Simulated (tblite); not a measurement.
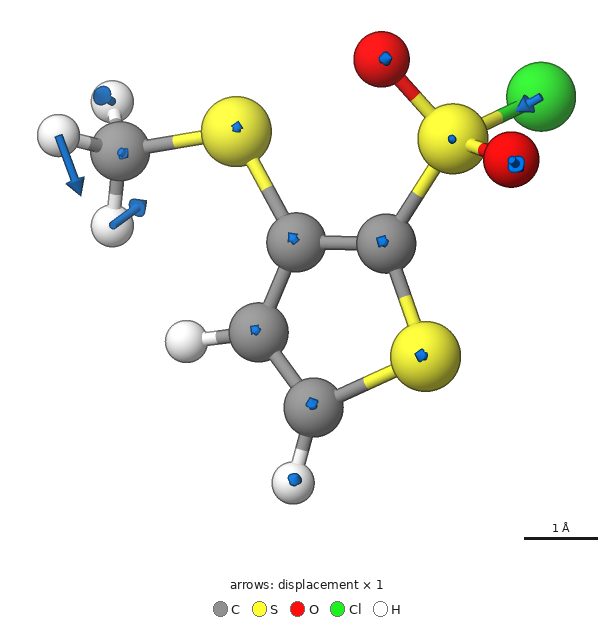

A relaxation of C$_{5}$H$_{5}$ClO$_{2}$S$_{3}$. The starting structure is drawn; blue arrows show the displacements, at their true length. The two geometries are superimposed by the best rigid fit.

The picture is a ball-and-stick view, seen at a tilt.

These are results of tblite 0.8.0, GFN2-xTB geometry optimisation, gas phase, not measurements. 

### Atoms of which element are displaced furthest, and by how much?

Hydrogen: up to 0.91 Å, against 0.45 Å for chlorine.

### What did the optimiser do to the structure, and how much energy did it gain?

Over 93 geometry steps the energy falls by 1.114 eV. An H atom moves most after the best rigid fit: 0.91 Å. By element the largest moves are H 0.91 Å, Cl 0.45 Å, O 0.37 Å, S 0.19 Å, C 0.18 Å. Near-neighbour distances that change, for instance: C–S 1.848 → 1.718 Å, O–S 1.509 → 1.425 Å, C–S 1.791 → 1.737 Å, C–C 1.372 → 1.420 Å. Among the angles between lasting bonds that change: C–S–C 112.4° → 101.1°, S–C–H 128.9° → 119.7°, C–S–Cl 110.7° → 101.5°. Groups turn about C–S by about 40°.
